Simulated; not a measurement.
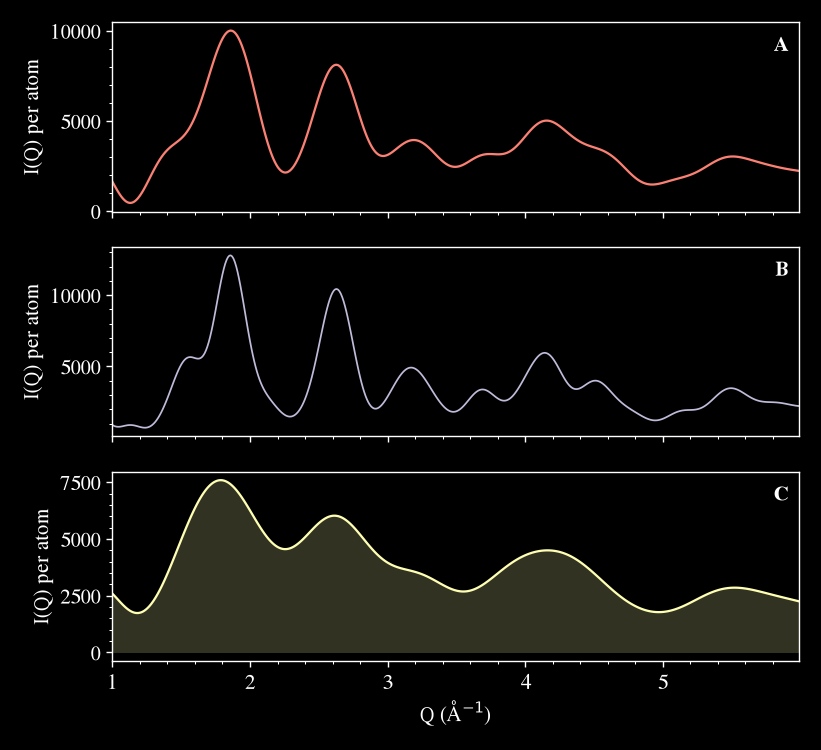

X-ray scattering of spheres cut from the crystal structure of At₂Pb (R-3m, a = 4.870 Å, b = 4.870 Å, c = 22.375 Å, α = 90.00°, β = 90.00°, γ = 120.00°), calculated atom by atom with the Debye equation (B = 0.5 Å², no relaxation of the surface). Basis of the simulation: the input geometry of an electronic-structure calculation (not necessarily at equilibrium); the starting structure was generated, so it need not be a known form of this composition.

> The spheres are 14, 20 and 28 Å across. Which curve is which?

curve A: 20 Å (75 atoms); curve B: 28 Å (207 atoms); curve C: 14 Å (21 atoms). Peak widths go roughly as 2π/D, so the largest sphere has the sharpest peaks.

> Index the main peaks of the largest sphere.

Q ≈ 1.86 Å⁻¹: 104; Q ≈ 2.63 Å⁻¹: 110 + 018; Q ≈ 3.17 Å⁻¹: 024; Q ≈ 3.69 Å⁻¹: 119 + 208; Q ≈ 4.14 Å⁻¹: 214 + 1 1 12; Q ≈ 4.51 Å⁻¹: 300 + 128.

Cost: the PBEsol single point behind this (3 atoms in its input) needed 3.3 s of wall time on 4 threads (processor not recorded). The program was a development build.
